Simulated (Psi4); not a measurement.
## Energy and gradient calculation of ZnH2O2 (charge +1)

System: ZnH2O2, charge +1, multiplicity 2.
Method: PBE0/def2-SVPD, UKS (Psi4 1.11).

The geometry is that of the parent species in another charge or spin state. The geometry comes from this level: PBE0-D4/def2-TZVP.

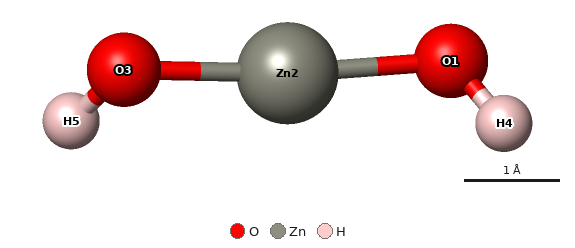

**Figure 1.** The input geometry (ball-and-stick view, seen on its broad side; atoms are numbered from 1 in the order of the input). Sticks mark near contacts. Bond lengths as drawn: H–O 0.96 Å and O–Zn 1.77 Å.

**Input file (h2o2zn.py)**
```python
import psi4

psi4.set_memory(1600000000)
psi4.set_num_threads(1)
psi4.core.set_output_file('h2o2zn.out', False)

geom = psi4.geometry("""
1 2
O     -0.713000    -0.275500    -1.616200
Zn     0.044300    -0.184300    -0.024000
O      0.834800    -0.256800     1.552900
H     -1.554400     0.177900    -1.691600
H      1.438200     0.465000     1.737600
symmetry c1
no_reorient
no_com
""")

psi4.set_options({
    'basis': 'def2-SVPD',
    'reference': 'uks',
    'puream': True,
    'e_convergence': 1e-09,
    'd_convergence': 1e-08,
    'scf_type': 'pk',
    'dft_radial_points': 99,
    'dft_spherical_points': 590,
    'maxiter': 200,
})

E, wfn = psi4.gradient('PBE0', return_wfn=True)
psi4.oeprop(wfn, 'DIPOLE', 'QUADRUPOLE', 'WIBERG_LOWDIN_INDICES', title='PBE0')
print('gradient / Eh bohr^-1')
print(E.np.round(6))
print(f'energy = {wfn.energy():.10f} Eh')
```

Machine: 1 thread of Intel Xeon (Granite Rapids), 16 GiB of memory available, shared host.

Launch command:
```bash
python h2o2zn.py
```

**What the program printed**
```
gradient() will perform analytic gradient computation.

   => Loading Basis Set <=

    Name: DEF2-SVPD
    Role: ORBITAL
    Keyword: BASIS

         ---------------------------------------------------------
                                   SCF
                              UKS Reference
                        1 Threads,   1525 MiB Core
         ---------------------------------------------------------

  ==> Geometry <==

    Molecular point group: c1
    Full point group: C1

    Geometry (in Angstrom), charge = 1, multiplicity = 2:

       Center              X                  Y                   Z               Mass
    ------------   -----------------  -----------------  -----------------  -----------------
         O           -0.713000000000    -0.275500000000    -1.616200000000    15.994914619570
         ZN           0.044300000000    -0.184300000000    -0.024000000000    63.929142010000
         O            0.834800000000    -0.256800000000     1.552900000000    15.994914619570
         H           -1.554400000000     0.177900000000    -1.691600000000     1.007825032230
         H            1.438200000000     0.465000000000     1.737600000000     1.007825032230

  Running in c1 symmetry.

  Rotational constants: A =      2.98852  B =      0.15330  C =      0.14755 [cm^-1]
  Rotational constants: A =  89593.54929  B =   4595.88847  C =   4423.30346 [MHz]
  Nuclear repulsion =  178.092009488127701

  Charge       = 1
  Multiplicity = 2
  Electrons    = 47
  Nalpha       = 24
  Nbeta        = 23

  ==> Algorithm <==

  SCF Algorithm Type is PK.
  DIIS enabled.
  MOM disabled.
  Fractional occupation disabled.
  Guess Type is SAD.
  Energy threshold   = 1.00e-09
  Density threshold  = 1.00e-08
  Integral threshold = 1.00e-12

  ==> Primary Basis <==

  Basis Set: DEF2-SVPD
    Blend: DEF2-SVPD
    Number of shells: 38
    Number of basis functions: 96
    Number of Cartesian functions: 105
    Spherical Harmonics?: true
    Max angular momentum: 3

  ==> DFT Potential <==

   => LibXC <=

    Version 7.1.2

   => Composite Functional: PBE0 <=

    PBE0 Hyb-GGA Exchange-Correlation Functional

    Deriv               =              1
    GGA                 =           TRUE
    Meta                =          FALSE

    Exchange Hybrid     =           TRUE
    MP2 Hybrid          =          FALSE

   => Exchange Functionals <=

    0.7500   Perdew, Burke & Ernzerhof

   => Exact (HF) Exchange <=

    0.2500               HF

   => Correlation Functionals <=

    1.0000   Perdew, Burke & Ernzerhof

   => LibXC Density Thresholds  <==

    XC_HYB_GGA_XC_PBEH:  1.00E-15

   => Molecular Quadrature <=

    Radial Scheme          =       TREUTLER
    Pruning Scheme         =           NONE
    Nuclear Scheme         =       TREUTLER

    Blocking Scheme        =         OCTREE
    BS radius alpha        =              1
    Pruning alpha          =              1
    Radial Points          =             99
    Spherical Points       =            590
    Total Points           =         281572
    Total Blocks           =           2125
    Max Points             =            256
    Max Functions          =             95
    Weights Tolerance      =       1.00E-15

  ==> Integral Setup <==

  Using in-core PK algorithm.
   Calculation information:
      Number of atoms:                   5
      Number of AO shells:              38
      Number of primitives:             72
      Number of atomic orbitals:       105
      Number of basis functions:        96

      Integral cutoff                 1.00e-12
      Number of threads:                 1

  Performing in-core PK
  Using 21682992 doubles for integral storage.
  We computed 258941 shell quartets total.
  Whereas there are 274911 unique shell quartets.

  ==> DiskJK: Disk-Based J/K Matrices <==

    J tasked:                  Yes
    K tasked:                  Yes
    wK tasked:                  No
    Memory [MiB]:              648
    Schwarz Cutoff:          1E-12

  Cached 50.0% of DFT collocation blocks in 0.291 [GiB].

  Minimum eigenvalue in the overlap matrix is 1.3914236598E-03.
  Reciprocal condition number of the overlap matrix is 2.5610341717E-04.
    Using symmetric orthogonalization.

  ==> Pre-Iterations <==

  SCF Guess: Superposition of Atomic Densities via on-the-fly atomic UHF (no occupation information).

   -------------------------
    Irrep   Nso     Nmo
   -------------------------
     A         96      96
   -------------------------
    Total      96      96
   -------------------------

  ==> Iterations <==

                        Total Energy        Delta E     RMS |[F,P]|

   @UKS iter SAD: -1926.92120341276109   -1.92692e+03   0.00000e+00
   @UKS iter   1: -1928.16748645020334   -1.24628e+00   2.38693e-02 DIIS/ADIIS
   @UKS iter   2: -1887.91188702923978    4.02556e+01   6.10489e-02 DIIS/ADIIS
   @UKS iter   3: -1929.80430058460911   -4.18924e+01   7.22674e-03 DIIS/ADIIS
   @UKS iter   4: -1929.85297958578644   -4.86790e-02   4.25975e-03 DIIS/ADIIS
   @UKS iter   5: -1929.79725939585433    5.57202e-02   5.31460e-03 DIIS/ADIIS
   @UKS iter   6: -1929.92283946543125   -1.25580e-01   8.64781e-04 DIIS/ADIIS
   @UKS iter   7: -1929.92558090179182   -2.74144e-03   2.90030e-04 DIIS/ADIIS
   @UKS iter   8: -1929.92586099052255   -2.80089e-04   1.33782e-04 DIIS/ADIIS
   @UKS iter   9: -1929.92590133278645   -4.03423e-05   1.06521e-04 DIIS/ADIIS
   @UKS iter  10: -1929.92595342987806   -5.20971e-05   3.84045e-05 DIIS
   @UKS iter  11: -1929.92596233494055   -8.90506e-06   3.43953e-06 DIIS
   @UKS iter  12: -1929.92596283849980   -5.03559e-07   3.33670e-06 DIIS
   @UKS iter  13: -1929.92596314529055   -3.06791e-07   1.34950e-06 DIIS
   @UKS iter  14: -1929.92596326403168   -1.18741e-07   7.13997e-07 DIIS
   @UKS iter  15: -1929.92596331240543   -4.83737e-08   6.47208e-07 DIIS
   @UKS iter  16: -1929.92596337383611   -6.14307e-08   1.10529e-06 DIIS
   @UKS iter  17: -1929.92596339355146   -1.97153e-08   2.46951e-07 DIIS
   @UKS iter  18: -1929.92596339625266   -2.70120e-09   3.99372e-07 DIIS
   @UKS iter  19: -1929.92596339716283   -9.10177e-10   3.21926e-08 DIIS
   @UKS iter  20: -1929.92596339716647   -3.63798e-12   1.75364e-08 DIIS
   @UKS iter  21: -1929.92596339716829   -1.81899e-12   1.65668e-09 DIIS
  Energy and wave function converged.

  ==> Post-Iterations <==

   Electrons on quadrature grid:
      Nalpha   =   24.0000001560 ; deviation = 1.560e-07
      Nbeta    =   23.0000001166 ; deviation = 1.166e-07
      Ntotal   =   47.0000002726 ; deviation = 2.726e-07

   @Spin Contamination Metric:   1.262818935E-02
   @S^2 Expected:                7.500000000E-01
   @S^2 Observed:                7.626281894E-01
   @S   Expected:                5.000000000E-01
   @S   Observed:                5.000000000E-01

    Orbital Energies [Eh]
    ---------------------

    Alpha Occupied:

       1A   -347.916271     2A    -42.666351     3A    -37.622456
       4A    -37.620475     5A    -37.618557     6A    -19.519682
       7A    -19.519603     8A     -5.196906     9A     -3.575608
      10A     -3.572498    11A     -3.572230    12A     -1.289056
      13A     -1.278418    14A     -0.865002    15A     -0.836461
      16A     -0.833921    17A     -0.822874    18A     -0.822836
      19A     -0.755898    20A     -0.731854    21A     -0.649818
      22A     -0.642018    23A     -0.633986    24A     -0.621802

    Alpha Virtual:

      25A     -0.271658    26A     -0.197888    27A     -0.193914
      28A     -0.149614    29A     -0.108829    30A     -0.052708
      31A     -0.040425    32A     -0.024813    33A     -0.024523
      34A     -0.019247    35A      0.008779    36A      0.020108
      37A      0.032950    38A      0.051485    39A      0.066776
      40A      0.076655    41A      0.094528    42A      0.098420
      43A      0.132516    44A      0.149810    45A      0.153004
      46A      0.217749    47A      0.243533    48A      0.284342
      49A      0.312485    50A      0.319695    51A      0.354419
      52A      0.364772    53A      0.377212    54A      0.392235
      55A      0.425082    56A      0.437371    57A      0.500640
      58A      0.509692    59A      0.757726    60A      0.798659
      61A      0.903133    62A      0.908336    63A      1.041326
      64A      1.061355    65A      1.111720    66A      1.115441
      67A      1.161357    68A      1.322283    69A      1.351573
      70A      1.473667    71A      1.478381    72A      1.506924
      73A      1.536931    74A      1.575548    75A      1.604028
      76A      1.737617    77A      1.858708    78A      2.054677
      79A      2.105046    80A      2.540268    81A      2.551396
      82A      2.568626    83A      2.680303    84A      2.751877
      85A      2.753870    86A      2.788130    87A      3.048484
      88A      3.623693    89A      3.631770    90A      6.228836
      91A      6.228846    92A      6.233989    93A      6.234224
      94A      6.250065    95A      6.252737    96A      6.312613

    Beta Occupied:

       1A   -347.916340     2A    -42.664994     3A    -37.621002
       4A    -37.620110     5A    -37.617028     6A    -19.505658
       7A    -19.505584     8A     -5.194544     9A     -3.572246
      10A     -3.571714    11A     -3.568740    12A     -1.252783
      13A     -1.240815    14A     -0.859548    15A     -0.833021
      16A     -0.822059    17A     -0.821844    18A     -0.821775
      19A     -0.742321    20A     -0.722388    21A     -0.622066
      22A     -0.611836    23A     -0.529843

    Beta Virtual:

      24A     -0.485197    25A     -0.267549    26A     -0.192910
      27A     -0.189925    28A     -0.146923    29A     -0.106961
      30A     -0.052223    31A     -0.040393    32A     -0.024773
      33A     -0.022963    34A     -0.014333    35A      0.008968
      36A      0.023026    37A      0.035050    38A      0.054628
      39A      0.068180    40A      0.078522    41A      0.097454
      42A      0.100436    43A      0.136147    44A      0.150170
      45A      0.155181    46A      0.220463    47A      0.245706
      48A      0.288827    49A      0.315288    50A      0.321274
      51A      0.359962    52A      0.369822    53A      0.382132
      54A      0.398443    55A      0.428136    56A      0.440365
      57A      0.503513    58A      0.512443    59A      0.760002
      60A      0.801154    61A      0.946259    62A      0.950008
      63A      1.051999    64A      1.073853    65A      1.112201
      66A      1.124379    67A      1.163751    68A      1.328431
      69A      1.354620    70A      1.481223    71A      1.485080
      72A      1.516390    73A      1.542312    74A      1.583170
      75A      1.608523    76A      1.739099    77A      1.863174
      78A      2.062332    79A      2.119159    80A      2.581832
      81A      2.591626    82A      2.610542    83A      2.705308
      84A      2.789364    85A      2.789969    86A      2.796908
      87A      3.065908    88A      3.635096    89A      3.644184
      90A      6.229534    91A      6.229555    92A      6.236532
      93A      6.236743    94A      6.253371    95A      6.253389
      96A      6.314233

    Final Occupation by Irrep:
              A
    DOCC [    23 ]
    SOCC [     1 ]
    NA   [    24 ]
    NB   [    23 ]

  @UKS Final Energy: -1929.92596339716829

   => Energetics <=

    Nuclear Repulsion Energy =            178.0920094881277009
    One-Electron Energy =               -3031.7223251802893174
    Two-Electron Energy =                 990.4507238095760613
    DFT Exchange-Correlation Energy =     -66.7463715145827194
    Empirical Dispersion Energy =           0.0000000000000000
    VV10 Nonlocal Energy =                  0.0000000000000000
    Total Energy =                      -1929.9259633971682888

  UHF NO Occupations:
  HONO-2 :   22  A 1.9997016
  HONO-1 :   23  A 1.9945507
  HONO-0 :   24  A 1.0000000
  LUNO+0 :   25  A 0.0054493
  LUNO+1 :   26  A 0.0002984
  LUNO+2 :   27  A 0.0001809
  LUNO+3 :   28  A 0.0001561

Computation Completed

Properties will be evaluated at   0.000000,   0.000000,   0.000000 [a0]

Properties computed using the SCF density matrix

 Multipole Moments:

 ------------------------------------------------------------------------------------
     Multipole            Electronic (a.u.)      Nuclear  (a.u.)        Total (a.u.)
 ------------------------------------------------------------------------------------

 L = 1.  Multiply by 2.5417464519 to convert [e a0] to [Debye]
 Dipole X            :         -4.2130344            4.1332090           -0.0798254
 Dipole Y            :         17.7392209          -17.2806006            0.4586203
 Dipole Z            :          2.2601382           -2.2306327            0.0295055
 Magnitude           :                                                    0.4664496

 ------------------------------------------------------------------------------------

	total time  =         18 seconds =       0.30 minutes

         ------------------------------------------------------------
                                   SCF GRAD
         ------------------------------------------------------------

  ==> Geometry <==

    Molecular point group: c1
    Full point group: C1

    Geometry (in Angstrom), charge = 1, multiplicity = 2:

       Center              X                  Y                   Z               Mass
    ------------   -----------------  -----------------  -----------------  -----------------
         O           -0.713000000000    -0.275500000000    -1.616200000000    15.994914619570
         ZN           0.044300000000    -0.184300000000    -0.024000000000    63.929142010000
         O            0.834800000000    -0.256800000000     1.552900000000    15.994914619570
         H           -1.554400000000     0.177900000000    -1.691600000000     1.007825032230
         H            1.438200000000     0.465000000000     1.737600000000     1.007825032230

  Nuclear repulsion =  178.092009488127701

  ==> Basis Set <==

  Basis Set: DEF2-SVPD
    Blend: DEF2-SVPD
    Number of shells: 38
    Number of basis functions: 96
    Number of Cartesian functions: 105
    Spherical Harmonics?: true
    Max angular momentum: 3

  ==> DirectJKGrad: Integral-Direct SCF Gradients <==

    Gradient:                    1
    J tasked:                  Yes
    K tasked:                  Yes
    wK tasked:                  No
    Integrals threads:           1
    Schwarz Cutoff:          1E-12

  ==> DFT Potential <==

   => LibXC <=

    Version 7.1.2

   => Composite Functional: PBE0 <=

    PBE0 Hyb-GGA Exchange-Correlation Functional

    Deriv               =              1
    GGA                 =           TRUE
    Meta                =          FALSE

    Exchange Hybrid     =           TRUE
    MP2 Hybrid          =          FALSE

   => Exchange Functionals <=

    0.7500   Perdew, Burke & Ernzerhof

   => Exact (HF) Exchange <=

    0.2500               HF

   => Correlation Functionals <=

    1.0000   Perdew, Burke & Ernzerhof

   => LibXC Density Thresholds  <==

    XC_HYB_GGA_XC_PBEH:  1.00E-15

   => Molecular Quadrature <=

    Radial Scheme          =       TREUTLER
    Pruning Scheme         =           NONE
    Nuclear Scheme         =       TREUTLER

    Blocking Scheme        =         OCTREE
    BS radius alpha        =              1
    Pruning alpha          =              1
    Radial Points          =             99
    Spherical Points       =            590
    Total Points           =         281572
    Total Blocks           =           2125
    Max Points             =            256
    Max Functions          =             95
    Weights Tolerance      =       1.00E-15

  -Total Gradient:
     Atom            X                  Y                   Z
    ------   -----------------  -----------------  -----------------
       1        0.000918273471     0.011117636050     0.005838596647
       2       -0.000633750679     0.003159222374     0.000305202354
       3       -0.005350131869     0.010747911774    -0.003815507538
       4        0.012651850608    -0.011616491469     0.011256111638
       5       -0.007586660952    -0.013406204955    -0.013584208357

	total time  =          4 seconds =       0.07 minutes

Properties will be evaluated at   0.000000,   0.000000,   0.000000 [a0]

Properties computed using the PBE0 density matrix

 Multipole Moments:

 ------------------------------------------------------------------------------------
     Multipole            Electronic (a.u.)      Nuclear  (a.u.)        Total (a.u.)
 ------------------------------------------------------------------------------------

 L = 1.  Multiply by 2.5417464519 to convert [e a0] to [Debye]
 Dipole X            :         -4.2130344            4.1332090           -0.0798254
 Dipole Y            :         17.7392209          -17.2806006            0.4586203
 Dipole Z            :          2.2601382           -2.2306327            0.0295055
 Magnitude           :                                                    0.4664496

 L = 2.  Multiply by 1.3450342976 to convert [e a0^2] to [Debye ang]
 Quadrupole XX       :        -61.7019454           50.6574602          -11.0444852
 Quadrupole XY       :          0.5767597            0.0133537            0.5901134
 Quadrupole XZ       :        -84.2884458           88.1561474            3.8677017
 Quadrupole YY       :        -24.2243979            8.5764122          -15.6479857
 Quadrupole YZ       :         -2.9178292            3.6123870            0.6945578
 Quadrupole ZZ       :       -179.3949597          164.5791331          -14.8158266
 Traceless XX        :         26.7384890          -23.9468750            2.7916140
 Traceless YY        :         64.2160364          -66.0279229           -1.8118865
 Traceless ZZ        :        -90.9545254           89.9747979           -0.9797274

 ------------------------------------------------------------------------------------

  Wiberg Bond Indices using Orthogonal Lowdin Orbitals:

  Total Bond Index:
  Irrep: 1 Size: 5 x 5

                 1                   2                   3                   4                   5

    1     0.00000000000000     0.88196606371345     0.45958006416863     1.49386234685677     0.03664864421892
    2     0.88196606371345     0.00000000000000     0.88202963613884     0.07893109759007     0.07893828343005
    3     0.45958006416863     0.88202963613884     0.00000000000000     0.03664811618285     1.49388024501407
    4     1.49386234685677     0.07893109759007     0.03664811618285     0.00000000000000     0.00295902340838
    5     0.03664864421892     0.07893828343005     1.49388024501407     0.00295902340838     0.00000000000000

  Alpha Contribution:
  Irrep: 1 Size: 5 x 5

                 1                   2                   3                   4                   5

    1     0.00000000000000     0.42216738913927     0.04746281372254     0.77893842535225     0.00359492213170
    2     0.42216738913927     0.00000000000000     0.42220318573971     0.03682457637491     0.03682856681353
    3     0.04746281372254     0.42220318573971     0.00000000000000     0.00359474615667     0.77894364729301
    4     0.77893842535225     0.03682457637491     0.00359474615667     0.00000000000000     0.00029935168474
    5     0.00359492213170     0.03682856681353     0.77894364729301     0.00029935168474     0.00000000000000

  Beta Contribution:
  Irrep: 1 Size: 5 x 5

                 1                   2                   3                   4                   5

    1     0.00000000000000     0.45979867457418     0.41211725044609     0.71492392150451     0.03305372208722
    2     0.45979867457418     0.00000000000000     0.45982645039913     0.04210652121516     0.04210971661653
    3     0.41211725044609     0.45982645039913     0.00000000000000     0.03305337002618     0.71493659772105
    4     0.71492392150451     0.04210652121516     0.03305337002618     0.00000000000000     0.00265967172365
    5     0.03305372208722     0.04210971661653     0.71493659772105     0.00265967172365     0.00000000000000

  Atomic Valences:

 #  #
 Irrep: 1
      1:    2.872057118957767
      2:    1.921865080872412
      3:    2.872138061504385
      4:    1.612400584038074
      5:    1.612426196071418
```

**Standard output**
```
gradient / Eh bohr^-1
[[ 0.000918  0.011118  0.005839]
 [-0.000634  0.003159  0.000305]
 [-0.00535   0.010748 -0.003816]
 [ 0.012652 -0.011616  0.011256]
 [-0.007587 -0.013406 -0.013584]]
energy = -1929.9259633972 Eh
```

**Summary**

| quantity | value |
| --- | --- |
| outcome | converged |
| total energy | −1929.925963 hartree |
| basis functions | 96 |
| largest force | 1.056 eV/Å |
| ⟨S²⟩ | 0.763 |
| wall time | 23 s |
| peak memory | 0.7 GiB |
